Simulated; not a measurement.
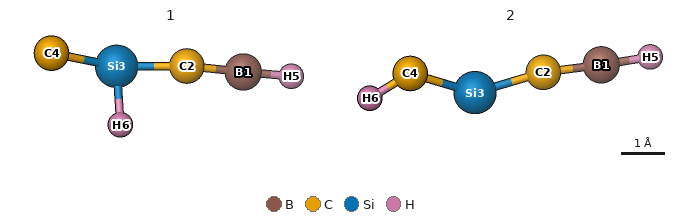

Two geometries of C2H2BSi (charge +1), drawn at one scale. One is the start of a relaxation, the other its converged end. A ball-and-stick model, seen at a tilt.

All numbers below come from an electronic-structure code, RKS PBE-D4/def2-SVP. (force threshold 0.03 eV/Å; at most 250 steps)

Question: Which geometry has the lower energy?

Answer: Structure 2 is the relaxed one. Over 18 accepted moves (19 points after the start) the energy falls by 3.503 eV. The largest force component goes from 2.4 to 0.014 eV/Å. The line search rejected the trial step at point 17 of the run, counted from 0. The atom that moves furthest after the best rigid fit is H6 (2.26 Å). By element the largest moves are H 2.26 Å, Si 0.75 Å, C 0.65 Å, B 0.47 Å. Among the contacts that change: C4–H6 2.383 → 1.114 Å, Si3–H6 1.420 → 2.598 Å, C2–Si3 1.651 → 1.694 Å, B1–H5 1.171 → 1.193 Å. New bonds form, among them: C4–H6 (2.38 → 1.11 Å). Bonds break, among them: Si3–H6 (1.42 → 2.60 Å). Among the angles between lasting bonds that change: C2–Si3–C4 151.5° → 143.9°, B1–C2–Si3 163.9° → 169.6°.

The run behind this (6 atoms in its input) took 23 s of wall time on 2 threads of Arm Neoverse V1. The command was `dft run in.yaml --threads 2 --pin off --events-out ev --progress --plain --max-ram 4352MiB`. The host was shared with other jobs. The program was a development build.
